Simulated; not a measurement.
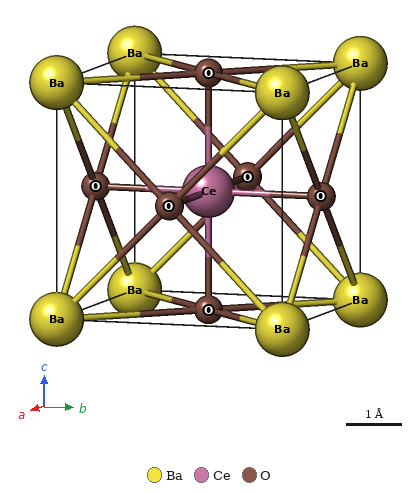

Fig. 1: The structure as given in the input (ball-and-stick view of the cell of the calculation, seen slightly off an axis). An atom can appear more than once, as a periodic image.

## Single-point calculation, with input and output: BaCeO$_{3}$

The run: single-point calculation of BaCeO$_{3}$ (Pm-3m, 5 atoms in the cell). Method and program: DFT, PBE, plane waves, PAW, no spin polarisation.

The structure was built on a prototype by a generator; it need not be a known phase.

Input file
```yaml
crystal:
  lattice:
    - [4.3769977271, 0.0, 0.0]
    - [0.0, 4.3769977271, 0.0]
    - [0.0, 0.0, 4.3769977271]
  atoms:
    - { symbol: Ba, position: [0.0, 0.0, 0.0] }
    - { symbol: Ce, position: [0.5, 0.5, 0.5] }
    - { symbol: O, position: [0.0, 0.5, 0.5] }
    - { symbol: O, position: [0.5, 0.5, 0.0] }
    - { symbol: O, position: [0.5, 0.0, 0.5] }
basis:
  ecutwfc: 420
  ecutrho_ratio: 4
kpoints:
  mp_grid: { grid: [6, 6, 6] }
hamiltonian:
  xc: pbe
scf:
  occupations: { method: fermi_dirac, width: 0.001 }
output:
  forces: true
  stress: true
  write_density: true
  write_potential: true
  elf: true
  volumetric_format: npy
```

Run as:
```bash
dft run input.yaml --threads 8 --pin off --max-ram 12288MiB --backend cpu --events-out ev --progress --plain --runs-dir out
```

What the program printed
```
band count auto-derived: 30 (N_el = 40.0; filled up to band 20; 25 by the electrons, moments and atoms)
Engine: dft, aarch64-unknown-linux-gnu
Pseudopotentials: kind: paw
Pseudopotential: Ba, paw, valence charge 10, recommended cutoff 420 eV (normal), Ba.paw
Pseudopotential: Ce, paw, valence charge 12, recommended cutoff 420 eV (normal), Ce.paw
Pseudopotential: O, paw, valence charge 6, recommended cutoff 420 eV (normal), O.paw
Functional definition: PBE
  parameter kappa = 0.804
  parameter beta = 0.06672455060314922
  exchange = pbe_x(kappa = kappa, mu = beta*pi^2/3)
  correlation = pbe_c(beta = beta)
Crystal: 5 atoms, lattice volume = 83.855 Å³
Basis set: ecut = 420 eV, 1647 PW (Γ), exchange–correlation on 60×60×60 points (8 copies of the dense FFT grid, shifted against one another)
Bands: 30, of which v1, the nominal top of the filled ones, is band 20 counted from 1 (19 counted from 0)
Symmetry: 48 space group operations
Space group: Pm-3m (ITA 221), of the structure as read, at distance tolerance 4.4e-5 Å
k-points: 20 of 216
Non-local potential: Ba, projectors of the file, l = 0: 3, l = 1: 2, l = 2: 2, l = 3: 2
Non-local potential: Ce, projectors of the file, l = 0: 3, l = 1: 2, l = 2: 2, l = 3: 3
Non-local potential: O, projectors of the file, l = 0: 2, l = 1: 2, l = 2: 1
PAW form: soft (Blöchl's): semilocal exchange-correlation on the pseudo side does not see the compensation charge
PAW one-centre angular grid: Ba, 194 points (default); XC on 64 Gauss nodes
PAW one-centre angular grid: Ce, 590 points (default); XC on 64 Gauss nodes
PAW one-centre angular grid: O, 110 points (default); XC on 64 Gauss nodes
Initial density: superposition of atomic densities (neutral atoms: chi_scale 0, normalization atom), corrected by the library's trained network
Initial wavefunctions: pseudopotential atomic-orbital guess
Functional: x = pbe(κ = 0.804, μ = 0.2195149727645171), c = pbe(β = 0.06672455060314922)
SCF iter   1: F=—  HF=-14235.490165 eV  |F-HF|=—  |Δ(HF+E_count)|=         —  Δρ=3.37e-3  dr2=6.87e-3  ethr=1.77e-3  ⟨swp⟩=7.2  Hψ=3105  notcnv=0
preconditioner: auto → Resta (q_TF=auto, 2.412 Å⁻¹)  ε∞=5.3  [insulator: Δε(μ)=2.454 eV  Ē_g=11.707 eV  σ=0.001 eV  W_gap=1.00  n_scr=18 (ndim 8)  ℏωp=24.3 eV  f_vac=0.003  D(μ)=0.00/eV (n_scr^D=0)  ε∞_Penn≈5.3]
SCF iter   2: F=—  HF=-14235.490212 eV  |F-HF|=—  |Δ(HF+E_count)|=   4.70e-5  Δρ=1.79e-3  dr2=2.02e-3  ethr=1.72e-5  ⟨swp⟩=2.6  Hψ=1313  notcnv=0  defer=69
SCF iter   3: F=—  HF=-14235.490486 eV  |F-HF|=—  |Δ(HF+E_count)|=   2.74e-4  Δρ=5.36e-4  dr2=1.58e-4  ethr=5.04e-6  ⟨swp⟩=3.0  Hψ=1109  notcnv=0  defer=69
SCF iter   4: F=—  HF=-14235.490451 eV  |F-HF|=—  |Δ(HF+E_count)|=   3.53e-5  Δρ=1.41e-4  dr2=6.03e-6  ethr=3.94e-7  ⟨swp⟩=2.8  Hψ=1050  notcnv=0  defer=69
SCF iter   5: F=—  HF=-14235.490238 eV  |F-HF|=—  |Δ(HF+E_count)|=   2.13e-4  Δρ=3.29e-5  dr2=7.87e-7  ethr=1.51e-8  ⟨swp⟩=3.0  Hψ=1162  notcnv=0  defer=69
SCF iter   6: F=-14235.490238 eV  HF=-14235.490238 eV  |F-HF|=6.20e-8  |Δ(HF+E_count)|=   4.32e-7  Δρ=8.18e-6  dr2=5.79e-8  ethr=2.50e-10  ⟨swp⟩=12.2  Hψ=4703  notcnv=0
SCF 1 converged in 6 iterations: F = -14235.490238 eV  dr2 = 5.79e-8
  greatest PAW one-centre occupation: 0.989 electrons in one spin orbital (limit 2), on the Ce atom at site 1 (counted from 0), in its partial waves of l = 0
SCF converged after 6 iterations
Free energy (F): -14235.490238 eV
Harris-Foulkes:  -14235.490238 eV  (|F-HF|=6.20e-8)
Internal energy: -14235.490238 eV  (E = F + TS)
E sigma→0 (E₀):  -14235.490238 eV
Fermi energy:    11.048537 eV
--- Per-component energies (eV) ---
  E_band       = -11.093689
  E_kinetic    = 1087.980099
  E_local      = -1718.452897  (includes V_loc(G=0)·N_el)
  E_nonlocal   = 137.910206
  E_hartree    = 631.052188
  E_xc         = -624.607003
  E_vxc        = -681.071652  (∫ρ·V_xc dr)
  E_paw        = -11169.864151  (= ΣΔE_a)
  E_vpaw       = -99.573277  (= ΣTr[D̂ρ^β])
  E_aug_tail   = 0.007224  (compensation charges beyond the density's cutoff)
  E_ewald      = -2579.515904
  E_smearing   = -0.000000  (= −TS)
  E_closure    = 0.000000  (closes the sum)
  Σ components = -14235.490238   (vs F -14235.490238, Δ=0.00e0)
--- Forces (eV/Å), atoms counted from 1 ---
  atom   1  Ba    -0.00000000    -0.00000000    -0.00000000
  atom   2  Ce     0.00000000     0.00000000     0.00000000
  atom   3  O      0.00000000     0.00000000     0.00000000
  atom   4  O      0.00000000    -0.00000000    -0.00000000
  atom   5  O      0.00000000    -0.00000000    -0.00000000
  max |Σ_I F_I| component: 3.59e-29 eV/Å
--- Stress (GPa, compression-positive) ---
        7.890763       0.000000       0.000000
        0.000000       7.890763       0.000000
        0.000000       0.000000       7.890763
  P = ⅓ Tr σ = 7.8908 GPa (78.908 kbar)
--- Band table (eV; the first three rows and the last of 20) ---
  k-point 0: bands = ["-22.2874", "-16.5093", "-6.5700", "-6.5700", "-6.1338", "-5.6483", "-5.6483", "-5.6483", "-1.5684", "-1.5684", "-1.5684", "8.1630", "8.1630", "8.1630", "8.3009", "8.3009", "8.3009", "9.8556", "9.8556", "9.8556", "12.3214", "12.8550", "12.8550", "12.8550", "13.6458", "13.6458", "13.7677", "13.7677", "13.7677", "13.8886"]
  k-point 1: bands = ["-22.2784", "-16.5059", "-7.4474", "-6.5663", "-6.3079", "-5.6339", "-5.6339", "-4.3255", "-1.5729", "-1.5729", "-1.5431", "8.0215", "8.0457", "8.0457", "8.0768", "8.2156", "8.2156", "9.2332", "9.8041", "9.8041", "12.2983", "12.7243", "12.7243", "12.8400", "13.3734", "13.6919", "13.6919", "14.0065", "14.0098", "14.0585"]
  k-point 2: bands = ["-22.2603", "-16.4992", "-8.2733", "-6.5590", "-6.4017", "-5.6046", "-5.6046", "-2.7335", "-1.5825", "-1.5825", "-1.5030", "7.4116", "7.7688", "7.8640", "7.8640", "8.0152", "8.0152", "8.1087", "9.7201", "9.7201", "12.2587", "12.6016", "12.6016", "12.8260", "12.9869", "13.6770", "13.6770", "14.4951", "14.7490", "14.7946"]
  k-point 19: bands = ["-22.1820", "-16.4510", "-8.5557", "-8.5557", "-8.5557", "-1.9310", "-1.9310", "-1.9310", "-1.8795", "-1.8795", "-1.8795", "6.2640", "6.2640", "6.9654", "6.9654", "6.9654", "7.8459", "9.2303", "9.2303", "9.2303", "12.2469", "12.3792", "12.3792", "12.3792", "12.4331", "12.4331", "12.4331", "15.2375", "15.2375", "15.2375"]
```

File rho_z.tsv
```
# z_ang	rho[e/angstrom^3]
# format = dft-planar-average/11
# lattice	4.376997727	0.000000000	0.000000000
# lattice	0.000000000	4.376997727	0.000000000
# lattice	0.000000000	0.000000000	4.376997727
# sites	5
# site	56	0.000000000	0.000000000	0.000000000
# site	58	2.188498864	2.188498864	2.188498864
# site	8	0.000000000	2.188498864	2.188498864
# site	8	2.188498864	2.188498864	0.000000000
# site	8	2.188498864	0.000000000	2.188498864
0.000000	6.208650e-1
0.145900	5.965076e-1
0.291800	5.281917e-1
0.437700	4.347246e-1
0.583600	3.412927e-1
0.729500	2.612456e-1
0.875400	2.006595e-1
1.021299	1.693329e-1
1.167199	1.764904e-1
1.313099	2.308360e-1
1.458999	3.394631e-1
1.604899	5.003698e-1
1.750799	6.945103e-1
1.896699	8.733586e-1
2.042599	9.865641e-1
2.188499	1.022458e0
2.334399	9.865641e-1
2.480299	8.733586e-1
2.626199	6.945103e-1
2.772099	5.003698e-1
2.917998	3.394631e-1
3.063898	2.308360e-1
3.209798	1.764904e-1
3.355698	1.693329e-1
3.501598	2.006595e-1
3.647498	2.612456e-1
3.793398	3.412927e-1
3.939298	4.347246e-1
4.085198	5.281917e-1
4.231098	5.965076e-1
```

File v_z.tsv
```
# z_ang	v_es[eV]	v_tot[eV]
# format = dft-planar-average/11
# xc	pbe
# density_cutoff_ev	1680
# datasets	Ba=:simpson_from_first_knot:soft	Ce=:simpson_from_first_knot:soft	O=:simpson_from_first_knot:soft
# lattice	4.376997727	0.000000000	0.000000000
# lattice	0.000000000	4.376997727	0.000000000
# lattice	0.000000000	0.000000000	4.376997727
# sites	5
# site	56	0.000000000	0.000000000	0.000000000
# site	58	2.188498864	2.188498864	2.188498864
# site	8	0.000000000	2.188498864	2.188498864
# site	8	2.188498864	2.188498864	0.000000000
# site	8	2.188498864	0.000000000	2.188498864
0.000000	1.726537e0	-9.725047e0
0.145900	2.097385e0	-9.211594e0
0.291800	3.149061e0	-7.782497e0
0.437700	4.641778e0	-5.684768e0
0.583600	6.422480e0	-3.187994e0
0.729500	8.014964e0	-8.450588e-1
0.875400	9.126073e0	7.838924e-1
1.021299	9.843820e0	1.749972e0
1.167199	9.917058e0	1.728813e0
1.313099	9.287899e0	4.452256e-1
1.458999	8.102459e0	-1.733105e0
1.604899	5.873253e0	-5.133733e0
1.750799	3.050812e0	-9.068486e0
1.896699	5.520629e-1	-1.244499e1
2.042599	-1.269141e0	-1.482014e1
2.188499	-1.921999e0	-1.565801e1
2.334399	-1.269141e0	-1.482014e1
2.480299	5.520629e-1	-1.244499e1
2.626199	3.050812e0	-9.068486e0
2.772099	5.873253e0	-5.133733e0
2.917998	8.102459e0	-1.733105e0
3.063898	9.287899e0	4.452256e-1
3.209798	9.917058e0	1.728813e0
3.355698	9.843820e0	1.749972e0
3.501598	9.126073e0	7.838924e-1
3.647498	8.014964e0	-8.450588e-1
3.793398	6.422480e0	-3.187994e0
3.939298	4.641778e0	-5.684768e0
4.085198	3.149061e0	-7.782497e0
4.231098	2.097385e0	-9.211594e0
```

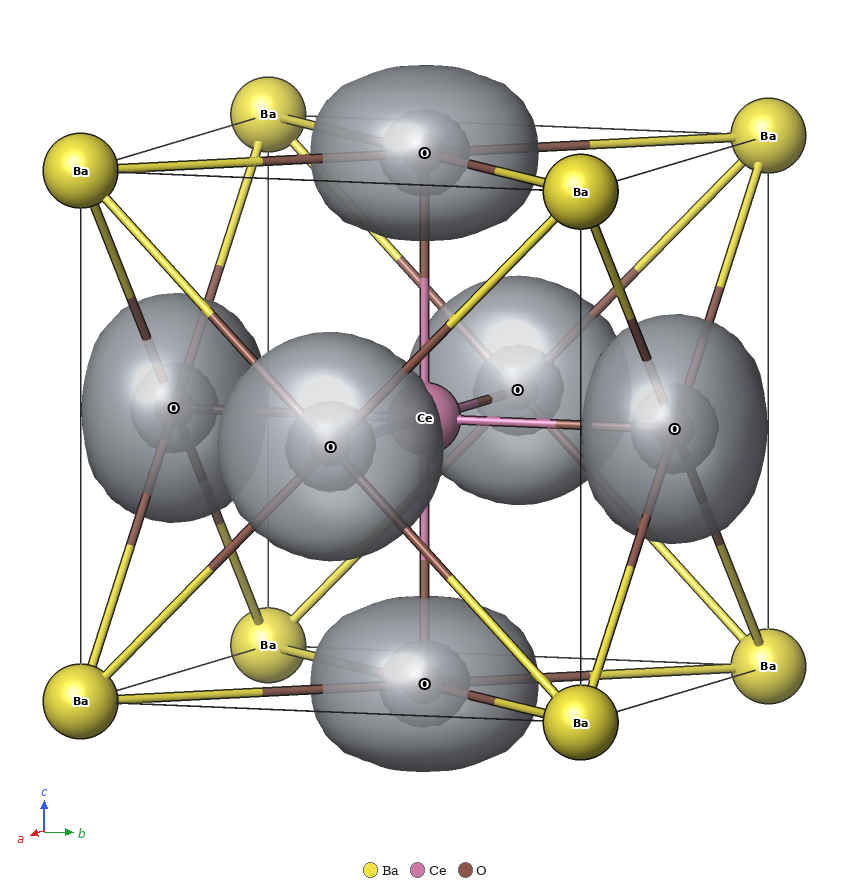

Fig. 2: Isosurface of the ELF at 0.7 (grey), seen slightly off an axis. Core shells and regions of very low density are left out. Sticks mark near contacts. The outline is the cell set on symmetry axes. Values along the shortest contacts: Ce–O (2.19 Å): the ELF is about 0.30 at the midpoint. Ba–O (3.10 Å): the ELF is about 0.05 at the midpoint, as expected for a contact without a shared pair. The fields are those of the smooth PAW valence density.

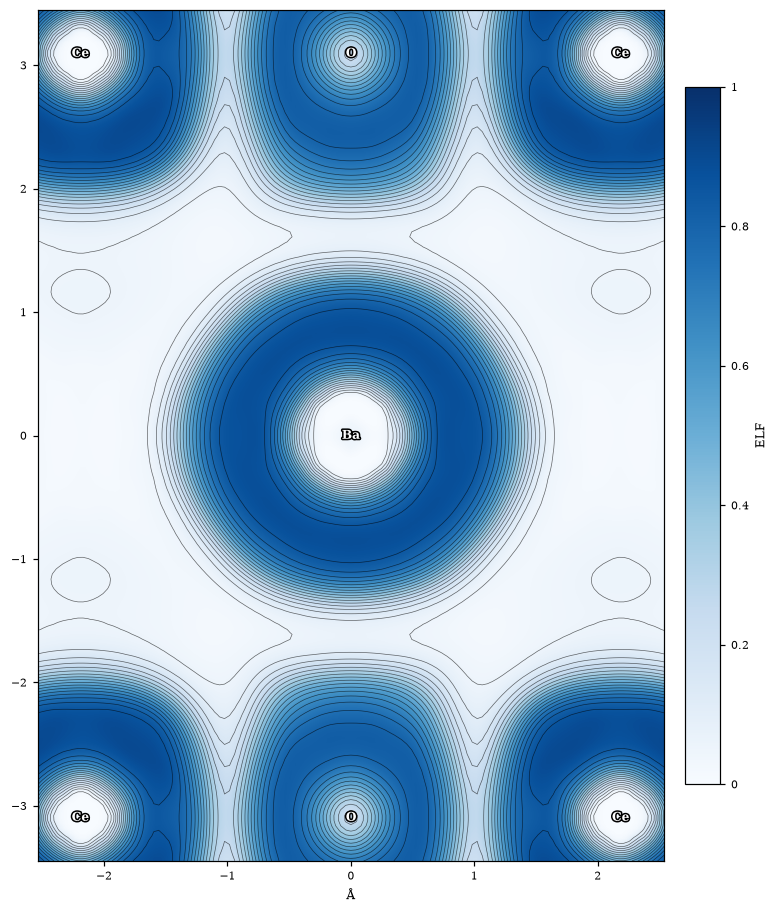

Fig. 3: ELF on the (110) plane of the conventional cell. Atoms in the plane: Ba, Ce and O. Ce–O (2.19 Å): the ELF is about 0.30 at the midpoint. The strong features right at Ba and Ce lie inside the PAW spheres (semicore, d or f shells) and say nothing about bonding.

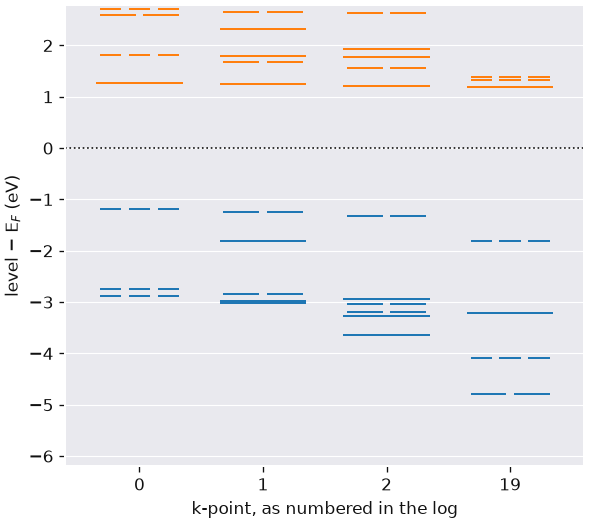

Fig. 4: Kohn–Sham levels near the Fermi level (dotted) at the few k-points that the log prints; levels within 0.02 eV of each other stand side by side. Among these points the highest filled and lowest empty levels are 2.39 eV apart, which is the gap on the mesh.

Results in brief

- outcome: converged
- space group (tolerance 0.01 Å): Pm-3m (221)
- electrons treated: 40
- free energy: −14235.4902 eV
- Fermi energy: 11.049 eV
- gap on the k-point mesh: 2.39 eV
- pressure: 7.89 GPa
- largest force (length of the vector): under 0.001 eV/Å
- hardware: 8 threads of Arm Neoverse V1, 24 GiB of memory available, shared host
- wall time: 0.94 s (CPU time 5 s)
- peak memory: 0.48 GiB

Notes

Settings chosen away from the usual ones: scf.occupations.method = "fermi_dirac", scf.occupations.width = 0.001. The cell is under a pressure of 7.9 GPa at this level, so it is not at its equilibrium volume.
